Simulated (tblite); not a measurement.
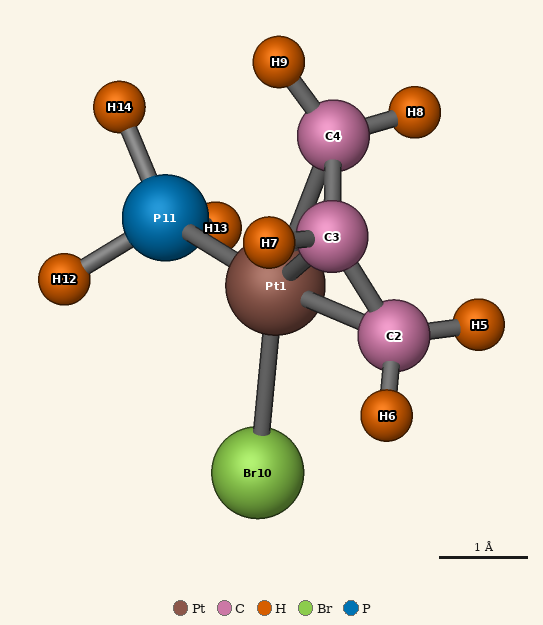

The input geometry (ball-and-stick view, seen at a tilt; atoms are numbered from 1 in the order of the input). Sticks mark near contacts. Bond lengths as drawn: Br–Pt 2.40 Å, C–C 1.41 to 1.42 Å, C–H 1.08 to 1.09 Å, C–Pt 2.10 to 2.14 Å, H–P 1.38 Å and P–Pt 2.27 Å.

Geometry relaxation of C3H8BrPPt

System: C3H8BrPPt (Pt(allyl)Br(PH3)), SMILES [PH3]->[Pt+]12([Br])<-[CH2]=[CH]->1[CH2-]->2.
Method: GFN2-xTB geometry optimisation, gas phase (tblite 0.8.0).

Input file:
```
{"job": {"xc": "GFN2-xTB", "basis": "xTB", "kind": "relax"}, "charge": 0, "multiplicity": 1}
Pt     0.311300     0.003500    -0.385100
C      1.668800     0.293500     1.194800
C      0.606600    -0.502600     1.661200
C     -0.711600     0.011000     1.490900
H      1.636100     1.370300     1.344200
H      2.669200    -0.127700     1.231700
H      0.754200    -1.544100     1.903000
H     -0.887900     1.068900     1.669500
H     -1.541300    -0.638200     1.757200
Br     1.847800     0.351400    -2.193800
P     -1.273900    -0.080400    -2.002400
H     -1.020900    -0.910300    -3.075900
H     -1.440300     1.078600    -2.735600
H     -2.618800    -0.374200    -1.881900
```

The first line tells a small driver script what to run in tblite; the rest is the geometry in Å.

Command:
```bash
OMP_NUM_THREADS=1 python <driver script> task.json out
```

Output:
```
step      E/eV     max force
  0    -589.96266    0.821
  1    -589.97092    0.252
  2    -589.97231    0.077
  3    -589.97303    0.056
  4    -589.97332    0.049
  5    -589.97350    0.026
  6    -589.97357    0.023
  7    -589.97362    0.015
  8    -589.97365    0.014
  9    -589.97367    0.009
 10    -589.97368    0.009
 11    -589.97369    0.009
 12    -589.97371    0.010
 13    -589.97372    0.011
 14    -589.97374    0.010
 15    -589.97375    0.011
 16    -589.97376    0.011
 17    -589.97378    0.009
 18    -589.97379    0.008
 19    -589.97380    0.009
 20    -589.97381    0.007
 21    -589.97382    0.008
 22    -589.97382    0.009
 23    -589.97384    0.013
 24    -589.97386    0.017
 25    -589.97389    0.015
 26    -589.97392    0.017
 27    -589.97395    0.020
 28    -589.97399    0.020
 29    -589.97405    0.027
 30    -589.97412    0.026
 31    -589.97418    0.022
 32    -589.97423    0.023
 33    -589.97428    0.020
 34    -589.97433    0.016
 35    -589.97436    0.017
 36    -589.97439    0.015
 37    -589.97442    0.016
 38    -589.97445    0.015
 39    -589.97448    0.018
 40    -589.97449    0.016
 41    -589.97451    0.010
 42    -589.97452    0.007
 43    -589.97452    0.009
 44    -589.97453    0.008
 45    -589.97454    0.004
 46    -589.97454    0.004
 47    -589.97454    0.006
 48    -589.97454    0.006
 49    -589.97455    0.004
 50    -589.97455    0.004
 51    -589.97455    0.006
 52    -589.97455    0.006
 53    -589.97456    0.004
 54    -589.97456    0.003
```

Trajectory as extended XYZ (Å, eV, eV/Å), 12 frames, from step=0 to step=54:
```
14
Properties=species:S:1:pos:R:3:forces:R:3 step=0 energy=-589.96266
Pt    0.3113    0.0035   -0.3851   -0.2200   0.0010   0.0110
C     1.6688    0.2935    1.1948    0.2800  -0.1840   0.1300
C     0.6066   -0.5026    1.6612   -0.6290   0.4770  -0.2260
C    -0.7116    0.0110    1.4909    0.3620  -0.3870   0.1440
H     1.6361    1.3703    1.3442   -0.0190   0.1220  -0.0150
H     2.6692   -0.1277    1.2317    0.0050   0.0590  -0.0400
H     0.7542   -1.5441    1.9030    0.0600  -0.2430   0.0780
H    -0.8879    1.0689    1.6695   -0.0250   0.0240  -0.0030
H    -1.5413   -0.6382    1.7572    0.0540   0.1240  -0.0550
Br    1.8478    0.3514   -2.1938    0.0700   0.0120  -0.0750
P    -1.2739   -0.0804   -2.0024    0.1870   0.0000   0.1180
H    -1.0209   -0.9103   -3.0759    0.0030   0.0030  -0.0390
H    -1.4403    1.0786   -2.7356    0.0080   0.0230  -0.0510
H    -2.6188   -0.3742   -1.8819   -0.1370  -0.0310   0.0230
14
Properties=species:S:1:pos:R:3:forces:R:3 step=4 energy=-589.97332
Pt    0.3033    0.0048   -0.3849    0.0020   0.0160   0.0100
C     1.6737    0.2908    1.2021    0.0260  -0.0080   0.0150
C     0.5987   -0.4988    1.6554   -0.0010   0.0160   0.0080
C    -0.7090    0.0058    1.4987    0.0310  -0.0300  -0.0020
H     1.6363    1.3730    1.3420    0.0030  -0.0050  -0.0160
H     2.6738   -0.1268    1.2304    0.0040   0.0170   0.0000
H     0.7547   -1.5463    1.9041    0.0020  -0.0250   0.0000
H    -0.8890    1.0658    1.6674   -0.0150   0.0250   0.0000
H    -1.5418   -0.6343    1.7552   -0.0470  -0.0090   0.0100
Br    1.8514    0.3520   -2.1979    0.0070   0.0010  -0.0120
P    -1.2705   -0.0805   -1.9995   -0.0360   0.0020  -0.0150
H    -1.0204   -0.9091   -3.0771    0.0060   0.0120   0.0010
H    -1.4388    1.0783   -2.7379    0.0140  -0.0120  -0.0120
H    -2.6230   -0.3753   -1.8802    0.0040   0.0000   0.0130
14
Properties=species:S:1:pos:R:3:forces:R:3 step=9 energy=-589.97367
Pt    0.3033    0.0071   -0.3845   -0.0020  -0.0030   0.0020
C     1.6750    0.2899    1.2038   -0.0050  -0.0020   0.0000
C     0.5993   -0.4994    1.6572   -0.0010  -0.0040  -0.0070
C    -0.7091    0.0041    1.4998    0.0010   0.0000   0.0030
H     1.6370    1.3727    1.3393   -0.0020  -0.0020  -0.0040
H     2.6762   -0.1247    1.2308   -0.0020   0.0020   0.0050
H     0.7551   -1.5484    1.9038    0.0000   0.0060   0.0000
H    -0.8905    1.0654    1.6666    0.0010  -0.0070  -0.0010
H    -1.5457   -0.6336    1.7559    0.0070   0.0030   0.0000
Br    1.8521    0.3522   -2.1993   -0.0030   0.0010   0.0010
P    -1.2724   -0.0798   -1.9995    0.0040   0.0050   0.0030
H    -1.0196   -0.9076   -3.0771   -0.0010   0.0000   0.0060
H    -1.4370    1.0771   -2.7410    0.0000  -0.0030  -0.0080
H    -2.6243   -0.3755   -1.8780    0.0030   0.0040   0.0020
14
Properties=species:S:1:pos:R:3:forces:R:3 step=14 energy=-589.97374
Pt    0.3030    0.0069   -0.3843   -0.0010   0.0020  -0.0040
C     1.6746    0.2894    1.2035    0.0030   0.0020   0.0010
C     0.5993   -0.5003    1.6563    0.0010   0.0010   0.0080
C    -0.7088    0.0032    1.4999   -0.0060   0.0010  -0.0030
H     1.6360    1.3722    1.3371   -0.0050   0.0060   0.0010
H     2.6761   -0.1237    1.2329    0.0060  -0.0060  -0.0010
H     0.7556   -1.5486    1.9038    0.0010  -0.0050   0.0010
H    -0.8906    1.0642    1.6664    0.0020   0.0050   0.0020
H    -1.5455   -0.6337    1.7565   -0.0010  -0.0080   0.0010
Br    1.8509    0.3528   -2.1993    0.0020   0.0020  -0.0020
P    -1.2720   -0.0776   -1.9989    0.0000   0.0010  -0.0040
H    -1.0195   -0.9075   -3.0745    0.0010  -0.0100   0.0020
H    -1.4365    1.0758   -2.7455   -0.0010   0.0050  -0.0020
H    -2.6234   -0.3737   -1.8762   -0.0030   0.0050   0.0020
14
Properties=species:S:1:pos:R:3:forces:R:3 step=19 energy=-589.97380
Pt    0.3027    0.0075   -0.3846    0.0010   0.0040   0.0010
C     1.6747    0.2890    1.2040   -0.0010   0.0000   0.0020
C     0.5995   -0.5007    1.6568    0.0020   0.0000  -0.0040
C    -0.7092    0.0023    1.4996    0.0070  -0.0030   0.0020
H     1.6336    1.3724    1.3350    0.0040  -0.0050   0.0030
H     2.6768   -0.1238    1.2347   -0.0070   0.0050  -0.0020
H     0.7563   -1.5492    1.9042   -0.0010   0.0020   0.0010
H    -0.8901    1.0635    1.6668   -0.0040  -0.0030   0.0020
H    -1.5449   -0.6358    1.7571    0.0000   0.0020  -0.0030
Br    1.8505    0.3540   -2.2001    0.0010   0.0010  -0.0010
P    -1.2717   -0.0750   -1.9997   -0.0030  -0.0020   0.0000
H    -1.0193   -0.9109   -3.0709   -0.0040  -0.0030   0.0020
H    -1.4362    1.0759   -2.7507    0.0030  -0.0040   0.0000
H    -2.6235   -0.3697   -1.8741    0.0010   0.0050  -0.0030
14
Properties=species:S:1:pos:R:3:forces:R:3 step=24 energy=-589.97386
Pt    0.3028    0.0102   -0.3850    0.0000  -0.0060   0.0030
C     1.6744    0.2890    1.2043    0.0010   0.0030  -0.0060
C     0.6003   -0.5017    1.6565   -0.0040  -0.0020   0.0030
C    -0.7083    0.0006    1.4998   -0.0150   0.0060  -0.0030
H     1.6327    1.3719    1.3349   -0.0010   0.0120   0.0070
H     2.6763   -0.1222    1.2351    0.0150  -0.0070  -0.0030
H     0.7572   -1.5497    1.9052    0.0030  -0.0010  -0.0050
H    -0.8914    1.0612    1.6682    0.0030   0.0010   0.0000
H    -1.5441   -0.6377    1.7560    0.0000  -0.0050  -0.0020
Br    1.8509    0.3562   -2.2013   -0.0030   0.0010   0.0040
P    -1.2719   -0.0732   -1.9999    0.0050  -0.0010   0.0050
H    -1.0218   -0.9167   -3.0656   -0.0040   0.0010   0.0000
H    -1.4334    1.0740   -2.7568    0.0070  -0.0020  -0.0050
H    -2.6243   -0.3624   -1.8736   -0.0080   0.0000   0.0000
14
Properties=species:S:1:pos:R:3:forces:R:3 step=29 energy=-589.97405
Pt    0.3034    0.0147   -0.3844   -0.0070  -0.0060  -0.0040
C     1.6748    0.2908    1.2040    0.0010   0.0020   0.0180
C     0.6012   -0.5031    1.6554    0.0080   0.0110  -0.0020
C    -0.7092   -0.0034    1.4991    0.0220  -0.0080   0.0030
H     1.6309    1.3740    1.3396    0.0030  -0.0150  -0.0020
H     2.6786   -0.1190    1.2337   -0.0260   0.0080  -0.0010
H     0.7610   -1.5508    1.9045   -0.0010   0.0040  -0.0160
H    -0.8949    1.0556    1.6730   -0.0030   0.0030  -0.0040
H    -1.5428   -0.6465    1.7513    0.0020   0.0040   0.0010
Br    1.8502    0.3638   -2.2018   -0.0070   0.0010   0.0080
P    -1.2726   -0.0691   -1.9985   -0.0120  -0.0020  -0.0090
H    -1.0330   -0.9340   -3.0495    0.0010  -0.0010  -0.0010
H    -1.4188    1.0660   -2.7766    0.0120  -0.0020   0.0020
H    -2.6296   -0.3396   -1.8721    0.0070   0.0010   0.0080
14
Properties=species:S:1:pos:R:3:forces:R:3 step=34 energy=-589.97433
Pt    0.3013    0.0193   -0.3839    0.0000   0.0080   0.0120
C     1.6743    0.2944    1.2069   -0.0050   0.0010  -0.0100
C     0.6041   -0.5041    1.6542   -0.0070  -0.0090  -0.0020
C    -0.7080   -0.0095    1.4991   -0.0150   0.0060   0.0010
H     1.6290    1.3760    1.3461   -0.0040   0.0120  -0.0020
H     2.6779   -0.1134    1.2319    0.0120  -0.0050   0.0040
H     0.7670   -1.5526    1.8969    0.0020  -0.0070  -0.0100
H    -0.9001    1.0477    1.6783    0.0040   0.0000  -0.0030
H    -1.5392   -0.6578    1.7453    0.0010   0.0020   0.0110
Br    1.8465    0.3754   -2.1997   -0.0010   0.0010  -0.0030
P    -1.2748   -0.0640   -1.9982    0.0140  -0.0060   0.0030
H    -1.0495   -0.9594   -3.0264   -0.0020  -0.0060  -0.0050
H    -1.3927    1.0534   -2.8055    0.0020   0.0010   0.0050
H    -2.6364   -0.3059   -1.8671   -0.0010   0.0040   0.0000
14
Properties=species:S:1:pos:R:3:forces:R:3 step=39 energy=-589.97448
Pt    0.3003    0.0228   -0.3821    0.0030  -0.0050  -0.0170
C     1.6734    0.2964    1.2069    0.0020  -0.0010   0.0040
C     0.6041   -0.5053    1.6525    0.0020   0.0050  -0.0010
C    -0.7089   -0.0116    1.5001    0.0060  -0.0040   0.0030
H     1.6272    1.3782    1.3487   -0.0040  -0.0070   0.0020
H     2.6777   -0.1112    1.2316   -0.0040   0.0060  -0.0010
H     0.7697   -1.5551    1.8888   -0.0050   0.0030  -0.0010
H    -0.9013    1.0454    1.6798    0.0010  -0.0010   0.0070
H    -1.5386   -0.6615    1.7471   -0.0060   0.0030   0.0070
Br    1.8440    0.3806   -2.1991    0.0010   0.0020  -0.0030
P    -1.2733   -0.0644   -1.9980   -0.0040   0.0000  -0.0030
H    -1.0571   -0.9715   -3.0187   -0.0010   0.0020   0.0040
H    -1.3801    1.0477   -2.8142    0.0020  -0.0030   0.0020
H    -2.6378   -0.2909   -1.8653    0.0060   0.0000  -0.0020
14
Properties=species:S:1:pos:R:3:forces:R:3 step=44 energy=-589.97453
Pt    0.3004    0.0243   -0.3833    0.0000  -0.0010   0.0080
C     1.6729    0.2974    1.2070   -0.0010   0.0000   0.0000
C     0.6047   -0.5062    1.6511    0.0000  -0.0030  -0.0020
C    -0.7090   -0.0140    1.5008    0.0010   0.0020  -0.0010
H     1.6246    1.3786    1.3509   -0.0030  -0.0010   0.0010
H     2.6779   -0.1082    1.2314   -0.0010   0.0020  -0.0010
H     0.7710   -1.5563    1.8851   -0.0010  -0.0020   0.0010
H    -0.9023    1.0422    1.6832    0.0020   0.0020   0.0020
H    -1.5383   -0.6645    1.7484    0.0020   0.0010   0.0010
Br    1.8432    0.3857   -2.2004    0.0010   0.0010  -0.0020
P    -1.2731   -0.0629   -1.9982    0.0000   0.0000   0.0020
H    -1.0635   -0.9812   -3.0097    0.0000  -0.0010  -0.0040
H    -1.3703    1.0424   -2.8241    0.0010   0.0020  -0.0040
H    -2.6389   -0.2777   -1.8643   -0.0030  -0.0020  -0.0010
14
Properties=species:S:1:pos:R:3:forces:R:3 step=49 energy=-589.97455
Pt    0.3004    0.0232   -0.3830   -0.0020   0.0020  -0.0020
C     1.6727    0.2971    1.2071    0.0000  -0.0010  -0.0020
C     0.6045   -0.5067    1.6510   -0.0010  -0.0010   0.0020
C    -0.7087   -0.0131    1.5013   -0.0010   0.0000   0.0020
H     1.6236    1.3783    1.3511   -0.0010   0.0010   0.0010
H     2.6777   -0.1079    1.2310    0.0030  -0.0010   0.0000
H     0.7701   -1.5569    1.8848    0.0010   0.0000   0.0010
H    -0.9009    1.0435    1.6838    0.0030  -0.0010   0.0010
H    -1.5383   -0.6626    1.7501    0.0000   0.0010  -0.0010
Br    1.8433    0.3854   -2.2009   -0.0030   0.0000   0.0030
P    -1.2731   -0.0638   -1.9985    0.0000   0.0000  -0.0040
H    -1.0623   -0.9795   -3.0125    0.0000   0.0010   0.0010
H    -1.3711    1.0434   -2.8221    0.0000  -0.0020   0.0000
H    -2.6388   -0.2808   -1.8652    0.0010   0.0000  -0.0020
14
Properties=species:S:1:pos:R:3:forces:R:3 step=54 energy=-589.97456
Pt    0.2997    0.0241   -0.3829   -0.0010  -0.0010   0.0010
C     1.6725    0.2971    1.2068    0.0000   0.0000   0.0020
C     0.6048   -0.5075    1.6509    0.0010   0.0010   0.0010
C    -0.7083   -0.0134    1.5021    0.0010  -0.0010  -0.0010
H     1.6222    1.3781    1.3521    0.0020  -0.0010  -0.0010
H     2.6782   -0.1068    1.2304   -0.0030   0.0000  -0.0010
H     0.7704   -1.5577    1.8846    0.0010   0.0000  -0.0010
H    -0.8995    1.0431    1.6854    0.0000   0.0000   0.0010
H    -1.5381   -0.6628    1.7503   -0.0020   0.0000   0.0010
Br    1.8422    0.3869   -2.2004    0.0000   0.0010  -0.0010
P    -1.2732   -0.0636   -1.9991    0.0000   0.0000   0.0020
H    -1.0636   -0.9817   -3.0109    0.0010  -0.0010   0.0000
H    -1.3687    1.0418   -2.8253   -0.0010   0.0000  -0.0010
H    -2.6394   -0.2780   -1.8662    0.0000   0.0000  -0.0020
```

Summary:

- outcome: converged
- total energy: −589.9746 eV
- hardware: 1 CPU thread, shared host
- peak memory: 0.17 GiB

The GFN2-xTB geometry optimisation behind this (14 atoms in its input) took 0.35 s on one thread of Intel Xeon Platinum 8488C. The machine was shared with other jobs.
